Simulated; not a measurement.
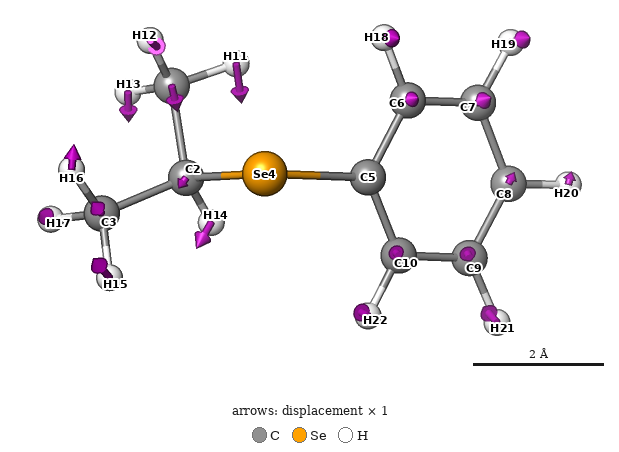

A relaxation of C$_{9}$H$_{12}$Se (coarse preliminary run). The starting structure is drawn; purple arrows show the displacements, at their true length. The two geometries are superimposed by the best rigid fit.

A ball-and-stick model, seen at a tilt.

The start comes from a force field.

The calculation used RKS PBE-D4/def2-SVP. Settings: force threshold 0.03 eV/Å; at most 200 steps.

Atoms of which element are displaced furthest, and by how much?

Hydrogen: up to 0.73 Å, against 0.49 Å for carbon.

What happened in the run?

After 18 accepted moves (19 points after the start) the energy has fallen by 15.9 kcal/mol. The largest force component goes from 5 to 0.015 eV/Å. The line search rejected the trial step at point 15 of the run, counted from 0. The forces were under the threshold at step 13 (counted from 0), but the run went on from there. An H atom moves most after the best rigid fit: 0.73 Å. Largest moves by element: H 0.73 Å, C 0.49 Å, Se 0.07 Å. Some distances before and after: C–Se 1.892 → 2.006 Å, C–H 1.005 → 1.112 Å, C–C 1.581 → 1.523 Å, C–Se 1.977 → 1.929 Å. Bond angles that change, for instance: H–C–H 112.8° → 107.8°, C–C–H 106.7° → 111.7°, C–Se–C 93.5° → 97.5°.

Timing: the run behind this (22 atoms in its input) took 19 s of wall time on one NVIDIA H100 GPU, with 4 threads (processor not recorded). The GPU was shared, and the program was a development build.
